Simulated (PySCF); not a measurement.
```xyz
16

C     2.1928   -0.0876    0.1419
C     0.8795   -0.3609   -0.4689
C    -0.3743   -0.1221    0.2858
C    -1.4632   -1.1334   -0.0878
F    -2.5484   -0.9842    0.7400
C    -0.9353    1.2966    0.0238
F    -1.1109    1.5104   -1.3011
F    -0.0622    2.2390    0.4476
H     2.9943   -0.5180   -0.4531
H     2.2437   -0.4799    1.1587
H     2.3754    0.9924    0.2157
H     0.8037   -0.5069   -1.5320
H    -0.1883   -0.1748    1.3642
H    -1.8153   -0.9779   -1.1119
H    -1.1007   -2.1569    0.0386
H    -1.8984    1.4730    0.5269
```

Geometry: GFN2-xTB.

Method: UKS B3LYP, pcH-1 on C F H, non-relativistic, mean-field spin-orbit, GIAO in PySCF.

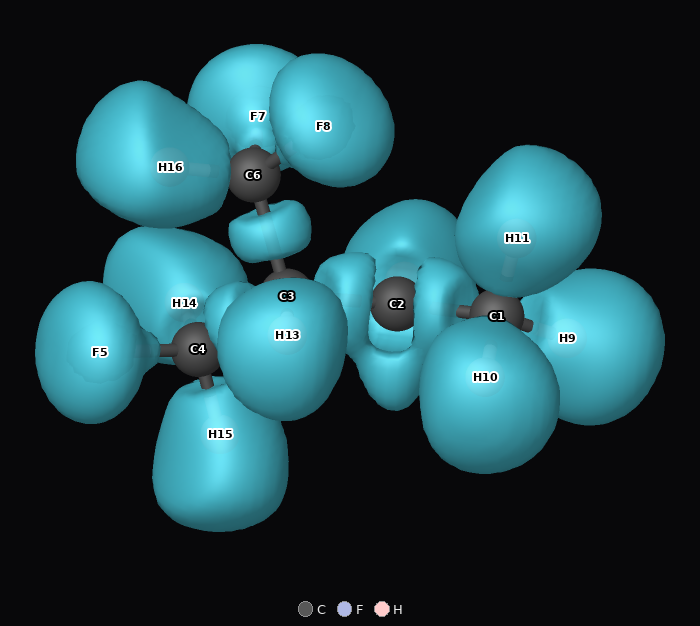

C₅H₈F₃ (SMILES C[CH][C@H](CF)C(F)F) (doublet). Isosurface of the ELF at 0.75 (cyan), seen at a tilt. Core shells and regions of very low density are left out.

> Identify the bonds, lone pairs and shells in this picture.

The ELF exceeds this value in two regions between bonded C–C atoms (shared pairs), eight regions around hydrogen nuclei and three regions on F in which the atom's valence shell and bonds are merged.

Values along some short contacts:
C–F (1.35 Å): the ELF peaks at about 0.85 between the atoms; a polar covalent bond. C–C (1.47 Å): the ELF peaks at about 0.95 between the atoms (localised, covalent bonding).

Run time: the PySCF run behind this (16 atoms in its input) took 98 s (wall time) on one thread of AMD EPYC, with a peak memory of 0.98 GiB. The host was shared with other jobs, which can slow a run.
